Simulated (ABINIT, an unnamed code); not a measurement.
Two runs on AlGaP2 (zincblende [001] superlattice) (P-4m2).

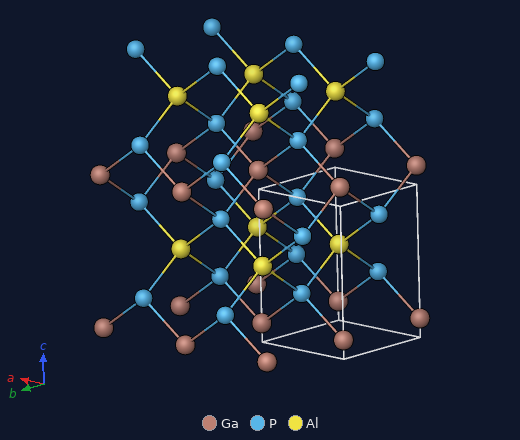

The structure (gallium pink, phosphorus blue, aluminium yellow). 2×2×2 cells are drawn. Some periodic images of atoms are drawn too.

The structure was built from a prototype and need not be the compound's stable phase.

```xyz
4
Lattice="3.8318 0.0000 0.0000 0.0000 3.8318 0.0000 0.0000 0.0000 5.4048" Properties=species:S:1:pos:R:3 pbc="T T T"
Ga    0.0000    0.0000    0.6756
P     1.9159    0.0000    2.0227
Al    1.9159    1.9159    3.3780
P     0.0000    1.9159    4.7332
```

The structure was relaxed with LDA. The structure type comes from a generator and need not be one that this composition takes. The runs that relaxed it are not among those shown.

The first (ABINIT, G0W0 on LDA, norm-conserving files, 4×4×4 mesh, 128 bands, screening to 176.9 eV, Godby-Needs plasmon pole) moved the gap on the mesh from 1.44 eV to 2.27 eV.

Q: What gap does the second give (unnamed code, G0W0 on LDA, norm-conserving files, 4×4×4 mesh, 128 bands, screening to 176.87 eV, contour deformation)?

2.28 eV, that is +0.01 eV from the first. These two treatments agree here; that need not hold for other pole counts or grids.

In the G0W0 run levels were corrected at 2 k points alone, so a gap called «on the mesh» is the least over those, and an edge elsewhere would be missed.

The 4×4×4 mesh is coarse for this cell (its supercell is 15 Å along the shortest edge). The RPA ε∞ on it, from the LDA start, is 10.08 and 12.01; such meshes misread the long-range screening, most where the gap is narrow.

Measured cost of this study's runs, whether or not they are used above (LDA, AlGaP2, 4 atoms), on shared hosts:

| program | run | k-mesh | cutoff | bands | empty bands | screening cutoff | frequencies | hardware | wall time |
| --- | --- | --- | --- | --- | --- | --- | --- | --- | --- |
| unnamed code | G0W0 | 4×4×4 | 1224.5 eV | – | 111 | 176.9 eV | contour deformation | 4 threads of Arm Neoverse V1 | 1.7 min |

Each time is that of one step. Some steps read the files of earlier runs, which need not all be listed here.

[Paths, hosts, dates, memory and timing lines, banners, echoed tables and standing remarks are left out of the program output.]

[Logs are printed without paths, hosts, clocks, repeated set-up lines and the standing remarks that a program may print on its own settings, such as how far it seeks lower states.]

[Runs of the session that timed out or met a known fault of the program may be left out.]

[Hosts, paths, dates, database ids (printed as entryN), source tags and the programs' standing remarks are cut or masked in the printed files.]

[G0W0 gaps are taken among the corrected bands and points alone; a level outside them can change the order at an edge.]

[Where the unnamed code stands beside ABINIT at settings called matched, ABINIT's density can come from a denser mesh and the files from another edition; pairs whose starting gaps differed by over 0.03 eV were left out, so agreement reads better than it is.]
